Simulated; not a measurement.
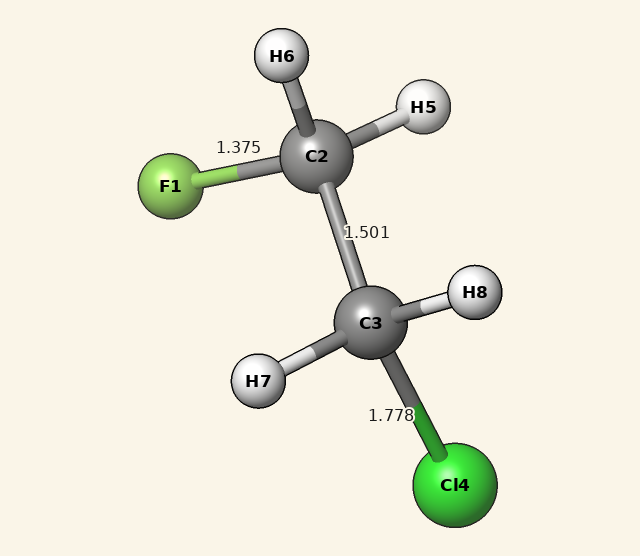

Bond lengths are marked in Å; every bond is drawn as one stick. The computed structure is the end point of a PBE0-D4/def2-TZVP optimisation. No frequency run is at hand to confirm it as a minimum.

Assign a bond order to each marked bond.

F1–C2 single; C2–C3 single; C3–Cl4 single.

Give the structure as SMILES.

FCCCl

The PBE0-D4/def2-TZVP relaxation behind this (8 atoms in its input) took 20 s of wall time on 2 threads of Arm Neoverse V2. The host was shared with other jobs. The program was a development build.
